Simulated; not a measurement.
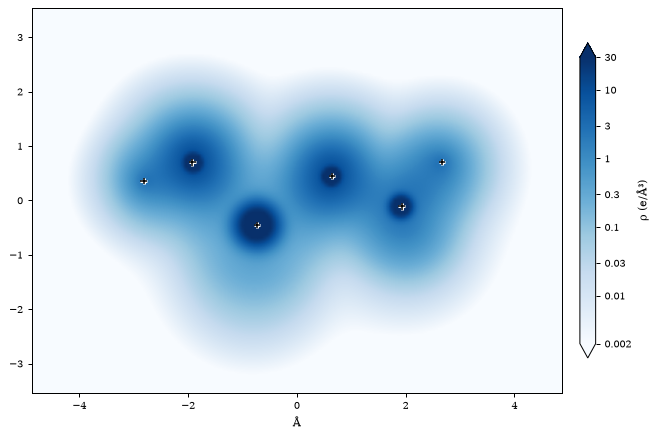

The electron density on a plane through atoms (crosses mark nuclei in the plane).

Theory: isolated molecule in a Gaussian basis; Kohn-Sham density functional theory, functional PBE0.

Candidates:
A. CH$_{6}$O$_{4}$Si (SMILES CO[Si](O)(O)O)
B. FI$_{3}$Si (SMILES F[Si](I)(I)I)
C. H$_{4}$O$_{4}$Sn (SMILES [OH][Sn]([OH])([OH])[OH])

Which system is this?

Candidate A: CH$_{6}$O$_{4}$Si on the plane of atoms O2, Si6 and O3, which holds C, O, Si and H. C–O (1.40 Å): ρ is about 2.1 e/Å³ halfway, with its minimum of 1.7 e/Å³ about 0.5 Å from C. Si–O (1.65 Å): ρ is about 1.1 e/Å³ halfway.

Time and hardware: 3 timed runs behind this (inputs of 5 to 12 atoms) took 5.7 to 18 s of wall time each, on 2 threads of Arm Neoverse V1 or Arm Neoverse V2. The hosts were shared with other jobs. The program was a development build.
